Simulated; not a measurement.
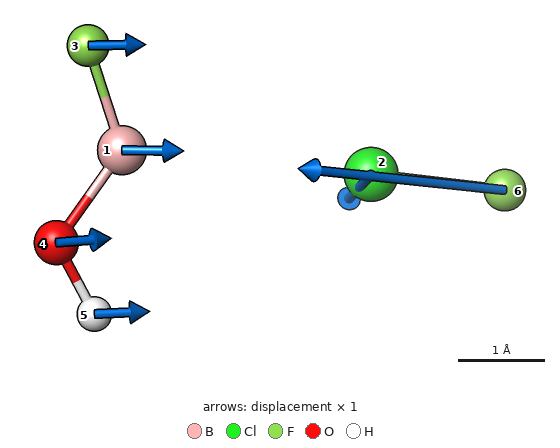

A relaxation of BHOClF₂ (multiplicity 2). The starting structure is drawn; blue arrows show the displacements, at their true length. The two geometries are superimposed by the best rigid fit.

The picture is a ball-and-stick view, seen at a tilt.

The run was meant to prepare an end point of a later path (reaction) calculation, from a guessed geometry; whether the relaxed structure still is that end point isn't judged here.

Theory: UKS r2SCAN/def2-SVP. Set-up: collinear spin; force threshold 0.03 eV/Å; at most 50 steps.

Q: Atoms of which element are displaced furthest, and by how much?

A: Fluorine: up to 2.90 Å, against 1.42 Å for chlorine.

Q: What did the optimiser do to the structure, and how much energy did it gain?

A: F6 moves most after the best rigid fit: 2.90 Å. By element the largest moves are F 2.90 Å, Cl 1.42 Å, B 0.75 Å, O 0.70 Å, H 0.67 Å. Some distances before and after: B1–F6 4.641 → 1.343 Å, Cl2–F6 1.601 → 2.701 Å, B1–F3 1.307 → 1.318 Å, B1–O4 1.332 → 1.342 Å. New bonds form, among them: B1–F6 (4.64 → 1.34 Å). Bonds break, among them: Cl2–F6 (1.60 → 2.70 Å). Bond angles that change, for instance: F3–B1–O4 123.7° → 120.3°. After 31 geometry steps the energy has fallen by 459.2 kJ/mol. The largest force component goes from 3.5 to 0.025 eV/Å.

Limits of the set-up: the start holds two separate molecules, 3.0 Å apart at their closest, whose relative position is a soft coordinate and is computed without a dispersion correction.

Cost: the r2SCAN/def2-SVP relaxation behind this (6 atoms in its input) took 1.9 min of wall time on 4 threads of Arm Neoverse V1, with a peak memory of 0.25 GiB. Launch command: `dft run input.yaml --threads 4 --pin off --max-ram 5120MiB --backend cpu --events-out ev --progress --plain --runs-dir out`. The host was shared, so the time is rough. The program was a development build.
